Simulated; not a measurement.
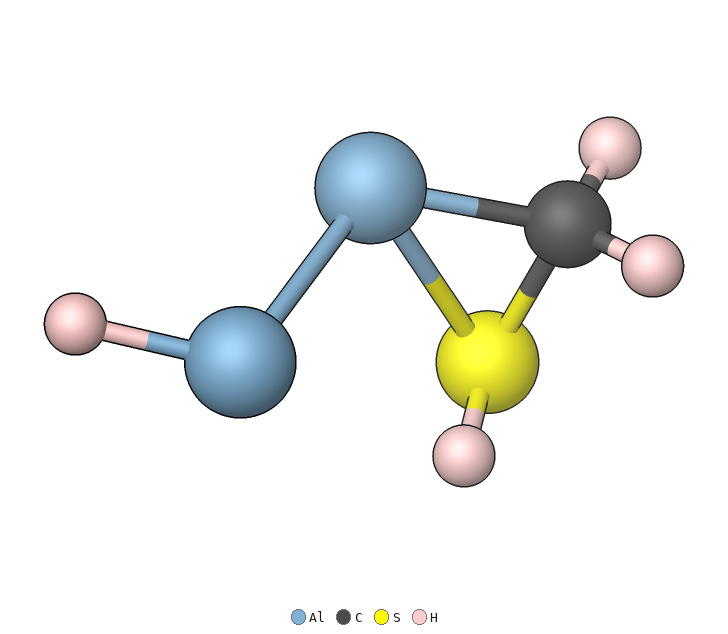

The picture shows a molecular structure as a ball-and-stick model.

> What is the molecular formula?

CH₄Al₂S, 8 atoms: 1 carbon, 4 hydrogen, 2 aluminium and 1 sulfur.

> How many atoms are distinct by symmetry?

8: 1 Al, 1 Al, 1 C, 1 S, 1 H, 1 H, 1 H, 1 H.

More results for the same structure follow; atom numbers are the same in all pictures, views and colours differ. The computed structure is the end point of a PBE0-D4/def2-TZVP optimisation. No frequency run is at hand to confirm it as a minimum.

Shape

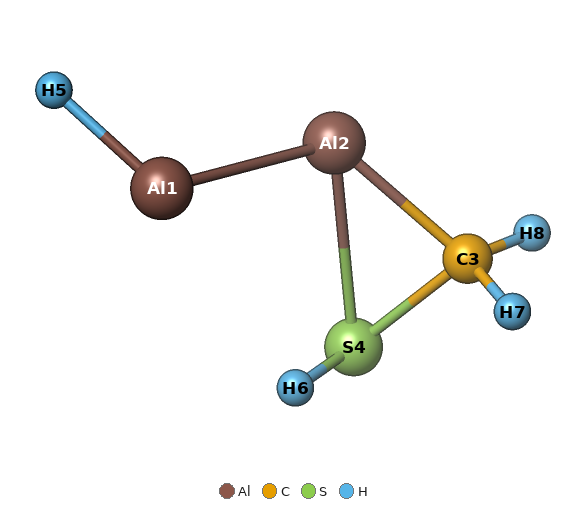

No frequency run is at hand to confirm it as a minimum.

> How are the neighbours of atom 4 arranged?

S4 has 3 neighbours (Al2 at 2.56, C3 at 1.83, H6 at 1.35 Å); the arrangement is trigonal pyramidal.

> What is the geometry at Al2?

Al2 has 3 neighbours (Al1 at 2.63, C3 at 1.99, S4 at 2.56 Å); the arrangement is trigonal pyramidal.

> What is the geometry at Al1?

Al1 has 2 neighbours (Al2 at 2.63, H5 at 1.63 Å); the arrangement is bent.

> What is the dihedral angle Al1–Al2–S4–C3?

123° in size, that is anticlinal.

Electronic properties

No frequency run is at hand to confirm it as a minimum. Level of theory: RKS r2SCAN-D4/def2-TZVPP.

> Give the dispersion correction at this level.

−4.5 kJ/mol.

Dipole moment

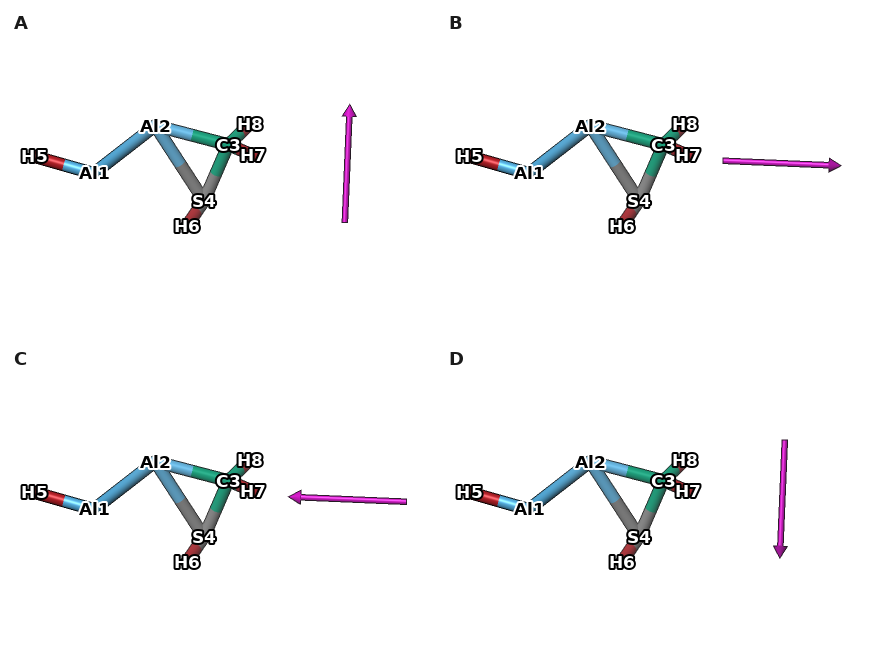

The same molecule four times, each with an arrow. No frequency run is at hand to confirm it as a minimum. Properties computed with RKS PBE0-D4/def2-TZVP.

> Which arrow points along the dipole moment, from the negative to the positive end?

B. The dipole moment is 1.96 D; it points from the side of H5 to the side of H7 (the outermost atoms at the two ends).

Charges

The questions are on Mulliken charges. No frequency run is at hand to confirm it as a minimum. Method: RKS PBE0-D4/def2-TZVP.

List the Mulliken charges.

| atom | value (e) |
| --- | --- |
| Al1 | 0.05 |
| Al2 | 0.09 |
| C3 | −0.40 |
| S4 | −0.14 |
| H5 | −0.11 |
| H6 | 0.19 |
| H7 | 0.16 |
| H8 | 0.15 |

Mulliken values depend strongly on the basis set and can even reverse the polarity of a bond.

Wall time of the runs with 8 atoms in the input: r2SCAN-D4/def2-TZVPP, 6.5 s; PBE0-D4/def2-TZVP, 35 s. They ran on 2 threads of Arm Neoverse V1. Launch command: `dft run in.yaml --threads 2 --pin off --events-out ev --progress --plain --max-ram 4352MiB`. Each time covers all that its run computed. The hosts were shared, and the program was a development build.
